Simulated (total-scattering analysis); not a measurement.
# CsCl-type AlNi from 100 to 2720 K: peaks of G(r) and thermal motion

432 atoms of CsCl-type AlNi were heated step by step at zero pressure. The method: classical molecular dynamics, EAM Ni-Al-H potential (Angelo, Moody and Baskes, Modell. Simul. Mater. Sci. Eng. 3, 289 (1995)). On the left stands the X-ray G(r) at four temperatures, each an average over 5.2 ps, on the right the mean square displacement along one direction. The run at 1750 K is left out, neither a sound crystal nor a full liquid.

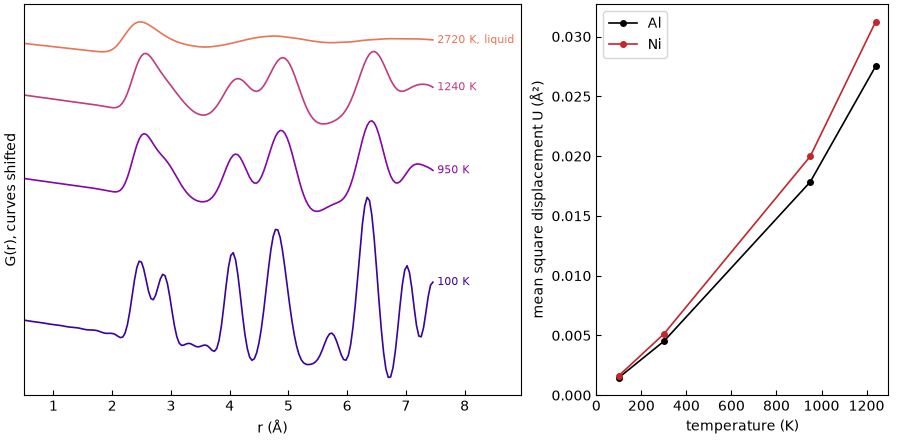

The peaks of G(r) are the distances between atoms; small ripples between them can come from the limited range of Q. Heating makes them wider and lower, since every atom swings further: U of Al grows from 0.0045 Å² at 300 K to 0.028 Å² at 1240 K. Over that range T rises 4.1-fold and U 6.1-fold, more than in proportion, since the vibrations aren't quite harmonic. The motion is classical, so U goes to zero with the temperature; real atoms keep their zero-point motion. The crystal still holds at 1240 K, and the run at 2720 K is liquid. A periodic crystal has no surface where melting could begin and overheats, so these runs only say that the potential's melting point lies below 2720 K.

Unless a measurement is named, the values are calculated.

Measured cost: 40 s on 1 thread of Arm Neoverse V1, shared host (LAMMPS, dynamics of 58060 steps in all, AlNi, 432 atoms).
